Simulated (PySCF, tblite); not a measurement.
# C₈H₂₈BO₅Si−, an ion with solvent molecules: infrared bands, interaction energy and NMR shifts, part 2 of 4

tblite 0.8.0 and PySCF 2.14.0. Atoms count from 0, parts from 1.

### Step 4. Counterpoise and decomposition: PBE0-D3(BJ)/def2-SVP

The job: settings as JSON, then the geometry in Å.

```
{"job": {"kind": "inter", "xc": "PBE0", "basis": "def2-SVP", "disp": "d3bj", "pairs": false}, "charge": -1, "multiplicity": 1, "parts": [{"atoms": "0-18", "charge": -1, "multiplicity": 1}, {"atoms": "19-24", "charge": 0, "multiplicity": 1}, {"atoms": "25-30", "charge": 0, "multiplicity": 1}, {"atoms": "31-36", "charge": 0, "multiplicity": 1}, {"atoms": "37-42", "charge": 0, "multiplicity": 1}]}
C     -2.736720    -0.581090     0.828787
B     -1.182610    -1.077795     0.831395
C     -0.321947    -0.075380    -0.321297
Si    -0.246443     1.704781     0.260460
C      0.933407    -0.743963    -0.500239
C      1.983941    -0.585378     0.573811
O      1.188873    -1.467476    -1.483927
H     -2.838975     0.432149     1.221781
H     -3.198582    -0.584012    -0.159830
H     -3.346385    -1.229629     1.461025
H     -0.677991    -0.933201     1.917168
H     -1.069784    -2.231000     0.480712
H     -0.910500    -0.153428    -1.240108
H     -0.048116     1.898807     1.701801
H      0.879527     2.430202    -0.380338
H     -1.451980     2.443646    -0.142792
H      1.517368    -0.638068     1.552389
H      2.454151     0.392149     0.463952
H      2.746263    -1.357191     0.477873
C     -3.203782    -0.233540    -3.503962
O     -4.058193    -1.350528    -3.490107
H     -3.621651     0.481455    -4.214647
H     -2.190494    -0.498432    -3.822185
H     -3.151687     0.245385    -2.518726
H     -3.668462    -2.008250    -2.881877
C     -1.522465    -3.552830    -2.375319
O     -2.649655    -3.025059    -1.712639
H     -1.893004    -4.257294    -3.120526
H     -0.863833    -4.077803    -1.678486
H     -0.947233    -2.769704    -2.876303
H     -2.330555    -2.492762    -0.963721
C      3.808197    -2.034628    -3.327414
O      3.622995    -2.519378    -2.029710
H      4.735518    -2.464828    -3.711227
H      3.900724    -0.940150    -3.341662
H      2.984205    -2.318020    -3.991133
H      2.735391    -2.205395    -1.731023
C      0.717440     0.677221    -3.909276
O      0.234478    -0.632973    -3.860986
H      0.376068     1.116698    -4.848325
H      1.814896     0.705636    -3.886313
H      0.338927     1.284735    -3.077483
H      0.525891    -1.027820    -3.002659
```

Method: PBE0-D3(BJ)/def2-SVP interaction energy, counterpoise and uncorrected, gas phase.

Standard output:

```text
part 1, own basis, geometry of the cluster
coarse grid: 15584 points
cycle   1  E = -548.2475185055  dE =  4.434e-01  |g| = 9.105e-01  |ddm| = 4.178e+00
cycle   2  E = -547.8643884881  dE =  3.831e-01  |g| = 1.641e+00  |ddm| = 5.405e+00
cycle   3  E = -548.4311276095  dE = -5.667e-01  |g| = 2.954e-01  |ddm| = 4.428e+00
cycle   4  E = -548.4521021518  dE = -2.097e-02  |g| = 7.451e-02  |ddm| = 4.329e-01
cycle   5  E = -548.4533849250  dE = -1.283e-03  |g| = 2.191e-02  |ddm| = 1.033e-01
cycle   6  E = -548.4535054780  dE = -1.206e-04  |g| = 5.465e-03  |ddm| = 2.841e-02
cycle   7  E = -548.4535125518  dE = -7.074e-06  |g| = 1.182e-03  |ddm| = 1.012e-02
final grid: 143640 points
cycle   8  E = -548.5333905205  dE = -2.345e-05  |g| = 1.260e-02  |ddm| = 4.114e-02
cycle   9  E = -548.5333052801  dE =  8.524e-05  |g| = 2.381e-02  |ddm| = 3.915e-02
cycle  10  E = -548.5334251754  dE = -1.199e-04  |g| = 2.693e-03  |ddm| = 2.889e-02
cycle  11  E = -548.5334268462  dE = -1.671e-06  |g| = 1.916e-04  |ddm| = 3.572e-03
cycle  12  E = -548.5334268543  dE = -8.040e-09  |g| = 1.007e-04  |ddm| = 4.643e-04
cycle  13  E = -548.5334268569  dE = -2.629e-09  |g| = 2.065e-05  |ddm| = 1.480e-04
cycle  14  E = -548.5334268570  dE = -1.180e-10  |g| = 4.795e-06  |ddm| = 3.594e-05
converged SCF energy = -548.5334268570

part 2, own basis, geometry of the cluster
coarse grid: 4656 points
cycle   1  E = -115.4147233643  dE =  5.849e-02  |g| = 5.696e-01  |ddm| = 2.147e+00
cycle   2  E = -115.3652166129  dE =  4.951e-02  |g| = 7.732e-01  |ddm| = 1.022e+00
cycle   3  E = -115.4765110502  dE = -1.113e-01  |g| = 4.035e-02  |ddm| = 6.120e-01
cycle   4  E = -115.4767943850  dE = -2.833e-04  |g| = 1.602e-02  |ddm| = 3.718e-02
cycle   5  E = -115.4768548818  dE = -6.050e-05  |g| = 3.610e-03  |ddm| = 1.545e-02
cycle   6  E = -115.4768577915  dE = -2.910e-06  |g| = 1.939e-04  |ddm| = 2.801e-03
final grid: 43904 points
cycle   7  E = -115.4980012472  dE = -1.065e-05  |g| = 6.652e-03  |ddm| = 1.330e-02
cycle   8  E = -115.4979953908  dE =  5.856e-06  |g| = 8.697e-03  |ddm| = 1.010e-02
cycle   9  E = -115.4980104243  dE = -1.503e-05  |g| = 5.738e-04  |ddm| = 5.761e-03
cycle  10  E = -115.4980104957  dE = -7.141e-08  |g| = 7.236e-05  |ddm| = 5.280e-04
cycle  11  E = -115.4980104968  dE = -1.060e-09  |g| = 8.673e-06  |ddm| = 5.519e-05
cycle  12  E = -115.4980104968  dE = -1.515e-11  |g| = 1.055e-06  |ddm| = 9.324e-06
converged SCF energy = -115.4980104968

part 3, own basis, geometry of the cluster
coarse grid: 4656 points
cycle   1  E = -115.4141966842  dE =  5.929e-02  |g| = 5.711e-01  |ddm| = 2.148e+00
cycle   2  E = -115.3649197391  dE =  4.928e-02  |g| = 7.735e-01  |ddm| = 1.021e+00
cycle   3  E = -115.4761752053  dE = -1.113e-01  |g| = 4.066e-02  |ddm| = 6.107e-01
cycle   4  E = -115.4764636215  dE = -2.884e-04  |g| = 1.623e-02  |ddm| = 3.770e-02
cycle   5  E = -115.4765259353  dE = -6.231e-05  |g| = 3.556e-03  |ddm| = 1.558e-02
cycle   6  E = -115.4765287492  dE = -2.814e-06  |g| = 1.898e-04  |ddm| = 2.751e-03
final grid: 43904 points
cycle   7  E = -115.4978117002  dE = -9.959e-06  |g| = 6.692e-03  |ddm| = 1.322e-02
cycle   8  E = -115.4978058398  dE =  5.860e-06  |g| = 8.724e-03  |ddm| = 1.020e-02
cycle   9  E = -115.4978210477  dE = -1.521e-05  |g| = 5.883e-04  |ddm| = 5.789e-03
cycle  10  E = -115.4978211225  dE = -7.482e-08  |g| = 6.086e-05  |ddm| = 5.279e-04
cycle  11  E = -115.4978211232  dE = -7.419e-10  |g| = 8.095e-06  |ddm| = 4.670e-05
converged SCF energy = -115.4978211232

part 4, own basis, geometry of the cluster
coarse grid: 4656 points
cycle   1  E = -115.4142775170  dE =  6.246e-02  |g| = 5.687e-01  |ddm| = 2.148e+00
cycle   2  E = -115.3643261527  dE =  4.995e-02  |g| = 7.742e-01  |ddm| = 1.027e+00
cycle   3  E = -115.4761739520  dE = -1.118e-01  |g| = 3.967e-02  |ddm| = 6.149e-01
cycle   4  E = -115.4764455535  dE = -2.716e-04  |g| = 1.562e-02  |ddm| = 3.615e-02
cycle   5  E = -115.4765026587  dE = -5.711e-05  |g| = 3.689e-03  |ddm| = 1.519e-02
cycle   6  E = -115.4765057091  dE = -3.050e-06  |g| = 1.994e-04  |ddm| = 2.872e-03
final grid: 43904 points
cycle   7  E = -115.4975487763  dE = -1.000e-05  |g| = 6.517e-03  |ddm| = 1.307e-02
cycle   8  E = -115.4975434746  dE =  5.302e-06  |g| = 8.427e-03  |ddm| = 9.929e-03
cycle   9  E = -115.4975576770  dE = -1.420e-05  |g| = 5.881e-04  |ddm| = 5.606e-03
cycle  10  E = -115.4975577518  dE = -7.480e-08  |g| = 6.029e-05  |ddm| = 5.242e-04
cycle  11  E = -115.4975577525  dE = -7.117e-10  |g| = 8.034e-06  |ddm| = 4.796e-05
converged SCF energy = -115.4975577525

part 5, own basis, geometry of the cluster
coarse grid: 4656 points
cycle   1  E = -115.4144996429  dE =  6.103e-02  |g| = 5.692e-01  |ddm| = 2.148e+00
cycle   2  E = -115.3644450659  dE =  5.005e-02  |g| = 7.749e-01  |ddm| = 1.026e+00
cycle   3  E = -115.4764815984  dE = -1.120e-01  |g| = 3.949e-02  |ddm| = 6.150e-01
cycle   4  E = -115.4767501087  dE = -2.685e-04  |g| = 1.558e-02  |ddm| = 3.598e-02
cycle   5  E = -115.4768069251  dE = -5.682e-05  |g| = 3.689e-03  |ddm| = 1.515e-02
cycle   6  E = -115.4768099773  dE = -3.052e-06  |g| = 1.981e-04  |ddm| = 2.870e-03
final grid: 43904 points
cycle   7  E = -115.4976109616  dE = -1.023e-05  |g| = 6.314e-03  |ddm| = 1.345e-02
cycle   8  E = -115.4976062174  dE =  4.744e-06  |g| = 8.080e-03  |ddm| = 9.603e-03
cycle   9  E = -115.4976193815  dE = -1.316e-05  |g| = 5.868e-04  |ddm| = 5.402e-03
cycle  10  E = -115.4976194551  dE = -7.358e-08  |g| = 5.986e-05  |ddm| = 5.217e-04
cycle  11  E = -115.4976194558  dE = -7.076e-10  |g| = 8.237e-06  |ddm| = 4.746e-05
converged SCF energy = -115.4976194558

part 1, own basis, relaxed alone
coarse grid: 15584 points
cycle   1  E = -548.2550955131  dE =  4.317e-01  |g| = 8.998e-01  |ddm| = 4.177e+00
cycle   2  E = -547.9269550913  dE =  3.281e-01  |g| = 1.563e+00  |ddm| = 4.782e+00
cycle   3  E = -548.4371208180  dE = -5.102e-01  |g| = 2.717e-01  |ddm| = 3.782e+00
cycle   4  E = -548.4547221305  dE = -1.760e-02  |g| = 6.831e-02  |ddm| = 3.932e-01
cycle   5  E = -548.4557894009  dE = -1.067e-03  |g| = 2.054e-02  |ddm| = 9.597e-02
cycle   6  E = -548.4558961901  dE = -1.068e-04  |g| = 4.857e-03  |ddm| = 2.656e-02
cycle   7  E = -548.4559017955  dE = -5.605e-06  |g| = 1.051e-03  |ddm| = 8.878e-03
final grid: 143640 points
cycle   8  E = -548.5364851578  dE = -2.428e-05  |g| = 1.254e-02  |ddm| = 4.483e-02
cycle   9  E = -548.5364049654  dE =  8.019e-05  |g| = 2.329e-02  |ddm| = 3.736e-02
cycle  10  E = -548.5365194623  dE = -1.145e-04  |g| = 2.559e-03  |ddm| = 2.751e-02
cycle  11  E = -548.5365209706  dE = -1.508e-06  |g| = 1.832e-04  |ddm| = 3.449e-03
cycle  12  E = -548.5365209780  dE = -7.442e-09  |g| = 9.811e-05  |ddm| = 4.621e-04
cycle  13  E = -548.5365209805  dE = -2.551e-09  |g| = 2.030e-05  |ddm| = 1.471e-04
cycle  14  E = -548.5365209807  dE = -1.091e-10  |g| = 4.571e-06  |ddm| = 3.194e-05
converged SCF energy = -548.5365209807

part 2, own basis, relaxed alone
coarse grid: 4656 points
cycle   1  E = -115.4148523742  dE =  6.782e-02  |g| = 5.715e-01  |ddm| = 2.151e+00
cycle   2  E = -115.3672151657  dE =  4.764e-02  |g| = 7.683e-01  |ddm| = 1.016e+00
cycle   3  E = -115.4765907800  dE = -1.094e-01  |g| = 4.011e-02  |ddm| = 6.060e-01
cycle   4  E = -115.4768707631  dE = -2.800e-04  |g| = 1.595e-02  |ddm| = 3.704e-02
cycle   5  E = -115.4769308308  dE = -6.007e-05  |g| = 3.535e-03  |ddm| = 1.533e-02
cycle   6  E = -115.4769336145  dE = -2.784e-06  |g| = 1.856e-04  |ddm| = 2.735e-03
final grid: 43904 points
cycle   7  E = -115.4981204659  dE = -1.030e-05  |g| = 6.559e-03  |ddm| = 1.303e-02
cycle   8  E = -115.4981151375  dE =  5.328e-06  |g| = 8.457e-03  |ddm| = 9.979e-03
cycle   9  E = -115.4981294856  dE = -1.435e-05  |g| = 5.714e-04  |ddm| = 5.622e-03
cycle  10  E = -115.4981295555  dE = -6.990e-08  |g| = 6.867e-05  |ddm| = 5.203e-04
cycle  11  E = -115.4981295564  dE = -9.466e-10  |g| = 8.147e-06  |ddm| = 5.120e-05
converged SCF energy = -115.4981295564

part 3, own basis, relaxed alone: E = -115.4981295564 (as before)

part 4, own basis, relaxed alone: E = -115.4981295564 (as before)

part 5, own basis, relaxed alone: E = -115.4981295564 (as before)

cluster
final grid: 319256 points
cycle   1  E = -1010.6095969561  dE = -6.399e-02  |g| = 7.415e-02  |ddm| = 1.818e+00
cycle   2  E = -1010.6103776594  dE = -7.807e-04  |g| = 7.187e-02  |ddm| = 2.238e-01
cycle   3  E = -1010.6114124552  dE = -1.035e-03  |g| = 2.374e-02  |ddm| = 9.112e-02
cycle   4  E = -1010.6115070340  dE = -9.458e-05  |g| = 9.239e-03  |ddm| = 2.576e-02
cycle   5  E = -1010.6115226564  dE = -1.562e-05  |g| = 3.835e-03  |ddm| = 1.377e-02
cycle   6  E = -1010.6115256228  dE = -2.966e-06  |g| = 7.472e-04  |ddm| = 4.934e-03
cycle   7  E = -1010.6115257567  dE = -1.339e-07  |g| = 1.835e-04  |ddm| = 1.010e-03
cycle   8  E = -1010.6115257640  dE = -7.355e-09  |g| = 5.849e-05  |ddm| = 2.581e-04
cycle   9  E = -1010.6115257649  dE = -9.022e-10  |g| = 1.590e-05  |ddm| = 1.157e-04
converged SCF energy = -1010.6115257649

part 1 in the basis of the cluster
final grid: 319256 points
cycle   1  E = -548.5425419090  dE = -9.135e-03  |g| = 3.451e-02  |ddm| = 7.280e-01
cycle   2  E = -548.5422458219  dE =  2.961e-04  |g| = 5.576e-02  |ddm| = 1.378e-01
cycle   3  E = -548.5428533693  dE = -6.075e-04  |g| = 9.597e-03  |ddm| = 6.984e-02
cycle   4  E = -548.5428710615  dE = -1.769e-05  |g| = 3.421e-03  |ddm| = 1.253e-02
cycle   5  E = -548.5428743164  dE = -3.255e-06  |g| = 4.938e-04  |ddm| = 5.666e-03
cycle   6  E = -548.5428743818  dE = -6.535e-08  |g| = 1.144e-04  |ddm| = 7.131e-04
cycle   7  E = -548.5428743852  dE = -3.440e-09  |g| = 3.547e-05  |ddm| = 2.068e-04
cycle   8  E = -548.5428743856  dE = -3.590e-10  |g| = 1.043e-05  |ddm| = 6.525e-05
converged SCF energy = -548.5428743856

part 2 in the basis of the cluster
final grid: 319256 points
cycle   1  E = -115.5001335621  dE = -2.127e-03  |g| = 7.971e-03  |ddm| = 3.426e-01
cycle   2  E = -115.5001383321  dE = -4.770e-06  |g| = 9.389e-03  |ddm| = 2.263e-02
cycle   3  E = -115.5001544061  dE = -1.607e-05  |g| = 1.018e-03  |ddm| = 7.476e-03
cycle   4  E = -115.5001545919  dE = -1.858e-07  |g| = 3.713e-04  |ddm| = 1.272e-03
cycle   5  E = -115.5001546258  dE = -3.393e-08  |g| = 5.136e-05  |ddm| = 3.484e-04
cycle   6  E = -115.5001546264  dE = -5.883e-10  |g| = 4.041e-06  |ddm| = 4.271e-05
converged SCF energy = -115.5001546264

part 3 in the basis of the cluster
final grid: 319256 points
cycle   1  E = -115.5037718622  dE = -5.945e-03  |g| = 2.548e-02  |ddm| = 8.962e-01
cycle   2  E = -115.5037442406  dE =  2.762e-05  |g| = 3.246e-02  |ddm| = 5.416e-02
cycle   3  E = -115.5039386791  dE = -1.944e-04  |g| = 2.787e-03  |ddm| = 3.516e-02
cycle   4  E = -115.5039400844  dE = -1.405e-06  |g| = 1.226e-03  |ddm| = 3.971e-03
cycle   5  E = -115.5039404631  dE = -3.788e-07  |g| = 7.383e-05  |ddm| = 1.108e-03
cycle   6  E = -115.5039404646  dE = -1.421e-09  |g| = 1.267e-05  |ddm| = 1.070e-04
cycle   7  E = -115.5039404646  dE = -4.320e-11  |g| = 1.590e-06  |ddm| = 1.691e-05
converged SCF energy = -115.5039404646

part 4 in the basis of the cluster
final grid: 319256 points
cycle   1  E = -115.4997217404  dE = -2.173e-03  |g| = 8.992e-03  |ddm| = 3.519e-01
cycle   2  E = -115.4997308631  dE = -9.123e-06  |g| = 1.027e-02  |ddm| = 2.798e-02
cycle   3  E = -115.4997501848  dE = -1.932e-05  |g| = 1.308e-03  |ddm| = 8.555e-03
cycle   4  E = -115.4997505087  dE = -3.239e-07  |g| = 4.805e-04  |ddm| = 1.986e-03
cycle   5  E = -115.4997505648  dE = -5.614e-08  |g| = 3.887e-05  |ddm| = 4.241e-04
cycle   6  E = -115.4997505652  dE = -3.723e-10  |g| = 6.473e-06  |ddm| = 4.605e-05
converged SCF energy = -115.4997505652

part 5 in the basis of the cluster
final grid: 319256 points
cycle   1  E = -115.5040610278  dE = -6.434e-03  |g| = 2.796e-02  |ddm| = 5.814e-01
cycle   2  E = -115.5040206307  dE =  4.040e-05  |g| = 3.598e-02  |ddm| = 5.624e-02
cycle   3  E = -115.5042605957  dE = -2.400e-04  |g| = 3.012e-03  |ddm| = 3.174e-02
cycle   4  E = -115.5042622585  dE = -1.663e-06  |g| = 1.316e-03  |ddm| = 4.187e-03
cycle   5  E = -115.5042626922  dE = -4.336e-07  |g| = 8.366e-05  |ddm| = 1.188e-03
cycle   6  E = -115.5042626939  dE = -1.772e-09  |g| = 1.428e-05  |ddm| = 1.055e-04
cycle   7  E = -115.5042626940  dE = -5.497e-11  |g| = 1.582e-06  |ddm| = 2.036e-05
converged SCF energy = -115.5042626940

Interaction energy (kcal/mol)
  counterpoise      -47.450
  uncorrected       -64.120
  dispersion part    -9.458
  deformation         2.840
  binding           -44.609

Decomposition of the uncorrected value (kcal/mol)
  electrostatic     -53.100
  Pauli              39.804
  orbital           -41.366
  dispersion         -9.458

Charge of each part in the cluster: -0.897 -0.042 0.010 -0.041 -0.031
```

Wall time 9.1 min (1 thread of Intel Xeon Platinum 8488C, shared host); peak memory 1.7 GiB.

Contacts at this geometry (a selection, picked against the atoms' radii; other short pairs can be missing):

```
    atoms  distance (Å)  kind (by distance and angle)  angle (°)
 H42···O6          1.71                 hydrogen bond        170
 H36···O6          1.73                 hydrogen bond        169
H24···O26          1.85                 hydrogen bond        169
H22···O38          2.43            weak hydrogen bond        160
```

The decomposition goes in steps from the parts' own densities: electrostatics between them unchanged, then the rise on making their orbitals orthogonal (called Pauli here; it holds the exchange-correlation between the parts too, so it can be small or negative at long range), then orbital relaxation, then the dispersion term. Charges of the parts share the cluster's density out in proportion to the parts' own densities.

The SCF energies in the log hold no dispersion term; the tabulated energies do.

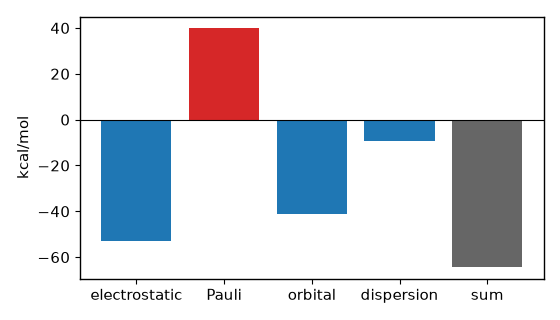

The terms of the uncorrected interaction energy.

The parts:

```
part                  SMILES  deformation (kcal/mol)  HOMO alone (eV)  charge in the cluster (e)
   1  C[BH2-]C([SiH3])C(C)=O                    1.89            -2.27                     -0.897
   2                      CO                    0.07            -7.54                     -0.042
   3                      CO                    0.19            -7.54                      0.010
   4                      CO                    0.36            -7.54                     -0.041
   5                      CO                    0.32            -7.54                     -0.031
```

[end of part 2 of 4]
